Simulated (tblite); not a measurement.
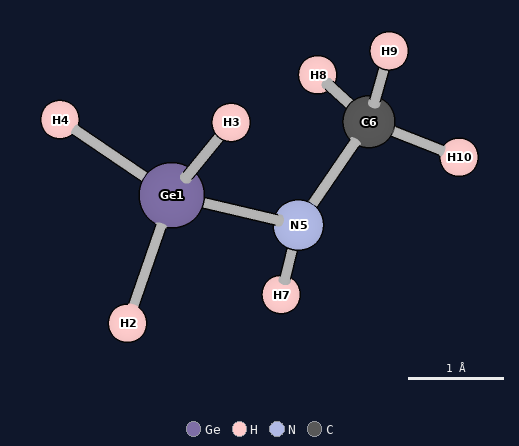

*The structure as given in the input (ball-and-stick view, seen at a tilt; atoms are numbered from 1 in the order of the input). Sticks mark near contacts.*

Bond lengths as drawn: C–H 1.09 to 1.10 Å, C–N 1.45 Å, Ge–H 1.49 to 1.51 Å, Ge–N 1.81 Å and H–N 1.01 Å.

Nudged elastic band, with input and output: CH7GeN

- system: CH7GeN (GeH3(NHMe)), SMILES [H][Ge]([H])([H])[NH]C
- method: GFN2-xTB climbing-image nudged elastic band, gas phase (tblite 0.8.0)

### The input
```
{"job": {"xc": "GFN2-xTB", "basis": "xTB", "kind": "neb"}, "charge": 0, "multiplicity": 1}
Ge     0.513558     1.022920     0.879565
H      0.755861     0.893851     2.345164
H      1.780307     1.250384     0.121258
H     -0.401885     2.197012     0.622402
N     -0.093311    -0.597747     0.348566
C     -0.394092    -0.876987    -1.044718
H     -0.782638    -1.023658     0.953814
H     -1.354756    -0.465604    -1.375412
H      0.391391    -0.439813    -1.660601
H     -0.405553    -1.955683    -1.212565
```

The first line tells a small driver script what to run in tblite; the rest is the geometry in Å.

Launched with:
```bash
OMP_NUM_THREADS=1 python <driver script> task.json out
```

### Output
```
image   E - E0 / eV
  0       0.0000
  1       0.0181
  2       0.0570
  3       0.0827
  4       0.0539
  5       0.0137
  6       0.0000
```

### Key numbers

| quantity | value |
| --- | --- |
| outcome | converged |
| forward barrier | 0.083 eV |
| hardware | 1 CPU thread, shared host |
| wall time | 0.89 s |
| peak memory | 0.18 GiB |

Hardware: one thread of Arm Neoverse V1. The machine was shared with other jobs.
